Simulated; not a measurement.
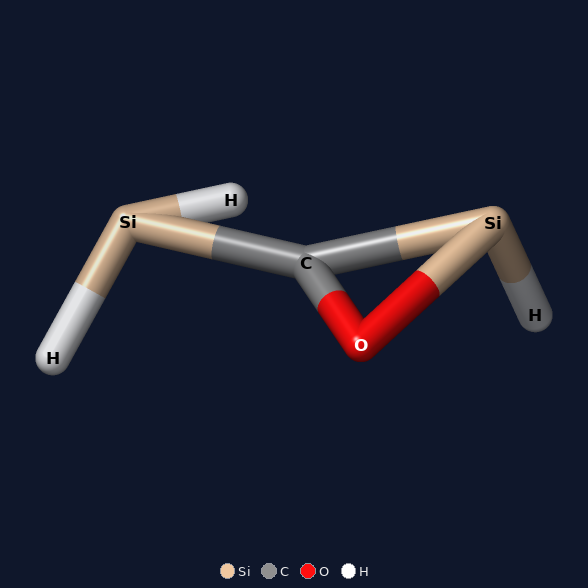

The picture shows the input geometry.

The calculation was set up as follows.

```yaml
crystal:
  periodic: [false, false, false]
  atoms:
    - {symbol: Si, position_ang: [-1.026630, 1.279520, -0.032435]}
    - {symbol: C, position_ang: [0.127145, -0.070590, 0.395016]}
    - {symbol: Si, position_ang: [1.811706, -0.790508, 0.809396]}
    - {symbol: O, position_ang: [-0.016707, -1.146586, 1.097972]}
    - {symbol: H, position_ang: [-0.066544, 0.907568, 0.035445]}
    - {symbol: H, position_ang: [-2.333690, 0.597500, -0.386199]}
    - {symbol: H, position_ang: [1.915242, -1.582264, -0.515767]}
basis:
  gaussian: {orbitals: def2-SVPD}
total_charge: -1
hamiltonian: {xc: pbe, dispersion: d4}
relax: {f_tol: 0.03, max_steps: 250}
```

Command:

```sh
dft run in.yaml --threads 2 --pin off --events-out ev --progress --plain --max-ram 4352MiB
```

Result (its end):

```
mean field -18868.40811671 eV, -693.4012088229 hartree, gradient 1.4e-5 eV, S^2 0.000000; 1 other end points of the search recorded, 0 dependent functions left out
the calculation of the forces begins
reference -18868.40816490 eV, -693.4012105937 hartree; 23, 23 occupied and 92, 92 virtual orbitals, 1002 factors
Total energy: -18868.62526835 eV, -693.4091889983 hartree
Atom 0 at    -0.926760     0.905430    -0.418531 Å, force    -0.015899     0.024648    -0.007129 eV/Å
Atom 1 at     0.128484    -0.364343     0.400786 Å, force     0.001279    -0.017363     0.027981 eV/Å
Atom 2 at     1.820939    -1.128459     0.859502 Å, force    -0.000101     0.008723     0.003769 eV/Å
Atom 3 at    -0.084261    -1.615475     0.706918 Å, force     0.003854    -0.002543    -0.008869 eV/Å
Atom 4 at    -0.381357     2.174521     0.231689 Å, force     0.003783    -0.003446    -0.005550 eV/Å
Atom 5 at    -2.309851     0.758680     0.233455 Å, force     0.003361    -0.002999    -0.002534 eV/Å
Atom 6 at     2.163328    -1.535715    -0.610390 Å, force     0.003724    -0.007019    -0.007669 eV/Å
Dipole moment:    -0.026098    -0.064371     0.045542 e Å
```

The calculation behind this (7 atoms in its input) took 44 s of wall time on 2 threads of Arm Neoverse V2. The host was shared with other jobs. The program was a development build.
